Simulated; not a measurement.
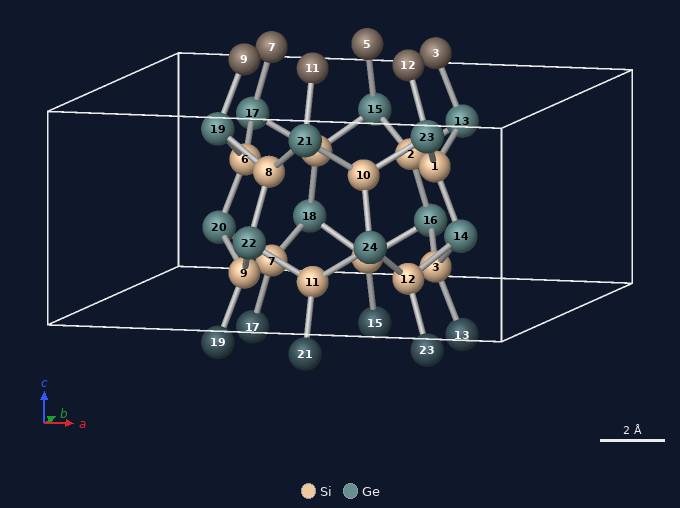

Fig. 1: The structure as given in the input (ball-and-stick view of the cell of the calculation, with the vacuum cut short, seen slightly off an axis; neighbours outside the cell are drawn fainter; atoms are numbered from 1 in the order of the input). An atom can appear more than once, as a periodic image.

**GeSi: single-point calculation**

GeSi (24 atoms in the cell), set up with DFT, PBEsol, plane waves, PAW.

**Input**
```yaml
crystal:
  lattice:
    - [16.5, 0.0, 0.0]
    - [0.0, 16.8, 0.0]
    - [0.0, 0.0, 6.8251418879]
  atoms:
    - { symbol: Si, position: [0.6894239714, 0.5, 0.6610732954] }
    - { symbol: Si, position: [0.5947001654, 0.6610926357, 0.6610712465] }
    - { symbol: Si, position: [0.66402554, 0.5930054612, 0.1610576966] }
    - { symbol: Si, position: [0.4052998346, 0.6610926357, 0.6610712465] }
    - { symbol: Si, position: [0.5, 0.6860295111, 0.1611082348] }
    - { symbol: Si, position: [0.3105760286, 0.5, 0.6610732954] }
    - { symbol: Si, position: [0.33597446, 0.5930054612, 0.1610576966] }
    - { symbol: Si, position: [0.4052998346, 0.3389073643, 0.6610712465] }
    - { symbol: Si, position: [0.33597446, 0.4069945388, 0.1610576966] }
    - { symbol: Si, position: [0.5947001654, 0.3389073643, 0.6610712465] }
    - { symbol: Si, position: [0.5, 0.3139704889, 0.1611082348] }
    - { symbol: Si, position: [0.66402554, 0.4069945388, 0.1610576966] }
    - { symbol: Ge, position: [0.7094044852, 0.6187421172, 0.8389223303] }
    - { symbol: Ge, position: [0.7417986058, 0.5, 0.3389078184] }
    - { symbol: Ge, position: [0.5, 0.7374658041, 0.8389400871] }
    - { symbol: Ge, position: [0.6209095057, 0.7056563296, 0.3389340087] }
    - { symbol: Ge, position: [0.2905955148, 0.6187421172, 0.8389223303] }
    - { symbol: Ge, position: [0.3790904943, 0.7056563296, 0.3389340087] }
    - { symbol: Ge, position: [0.2905955148, 0.3812578828, 0.8389223303] }
    - { symbol: Ge, position: [0.2582013942, 0.5, 0.3389078184] }
    - { symbol: Ge, position: [0.5, 0.2625341959, 0.8389400871] }
    - { symbol: Ge, position: [0.3790904943, 0.2943436704, 0.3389340087] }
    - { symbol: Ge, position: [0.7094044852, 0.3812578828, 0.8389223303] }
    - { symbol: Ge, position: [0.6209095057, 0.2943436704, 0.3389340087] }
basis:
  ecutwfc: 420
kpoints:
  mp_grid: { grid: [1, 1, 12] }
hamiltonian:
  xc: pbesol
scf:
  occupations: { method: fermi_dirac, width: 0.3 }
  n_extra_bands: 0
  max_iter: 60
output:
  forces: true
  eigenvalues: true
  stress: true
```

Hardware: 4 threads of AMD EPYC (Zen 3), 32 GiB of memory available, shared host.

Command:
```bash
dft run input.yaml --threads 4 --pin off --max-ram 11264MiB --backend cpu --events-out ev --progress --plain --runs-dir out
```

**Output**
```
Error: inconsistent input (scf.n_extra_bands, scf.occupations.method): n_bands = 108 leaves no empty band above the 108 bands per channel that the deck's 216 electrons occupy, and the occupations search for the Fermi level (a smearing at a finite width, or tetrahedra): a level found among occupied bands alone can fill a metal as an insulator; raise scf.n_extra_bands until at least 109 bands are solved (omitted, it auto-derives to 163) (see scf.n_extra_bands in the input reference)
```

**What the run reported**

| quantity | value |
| --- | --- |
| outcome | refused by the program |

This input holds a deliberate fault: too few bands (`scf.n_extra_bands` and `scf.occupations`). Smearing needs empty bands above the Fermi level. The program refused the input: “inconsistent input (scf.n_extra_bands, scf.occupations.method): n_bands = 108 leaves no empty band above the 108 bands per channel that the deck's 216 electrons occupy, and the occupations search for the Fermi level (a smearing at a finite width, or tetrahedra): a level found among occupied bands alone can fill a metal as an insulator …”

The run behind this (24 atoms in its input) lasted 0.11 s of wall time on 4 threads of AMD EPYC 7R43 (Zen 3). The machine was shared, and the program was a development build.
